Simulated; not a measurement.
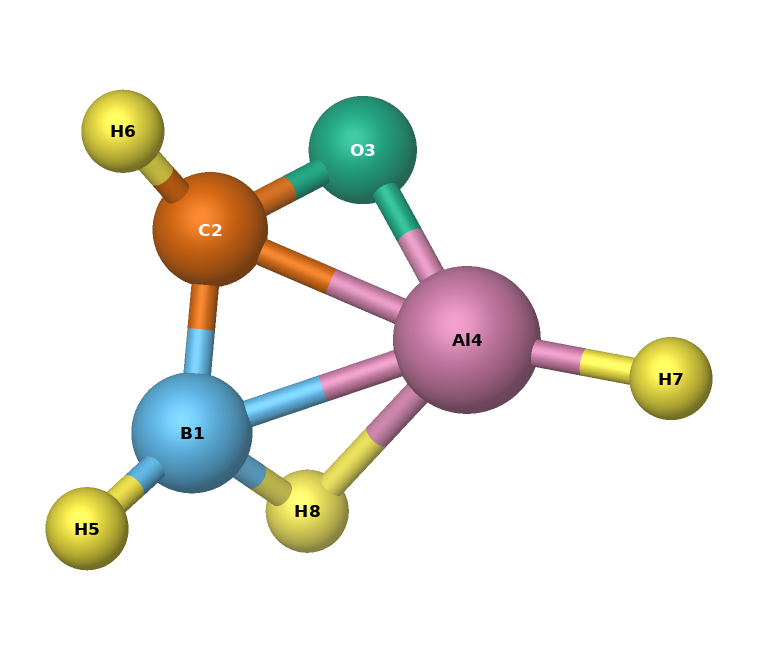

Numbered structure. The computed structure is the end point of a PBE0-D4/def2-TZVP optimisation. No frequency run is at hand to confirm it as a minimum.

Q: Which bond is the longest?

A: B1–Al4, 2.101 Å.

Q: What is the dihedral angle C2–O3–Al4–B1?

A: 22° in size, that is syn (eclipsed).

Timing: the PBE0-D4/def2-TZVP run behind this (8 atoms in its input) needed 28 s (wall time) on 2 threads of Arm Neoverse V2. The host was shared, and the program was a development build.
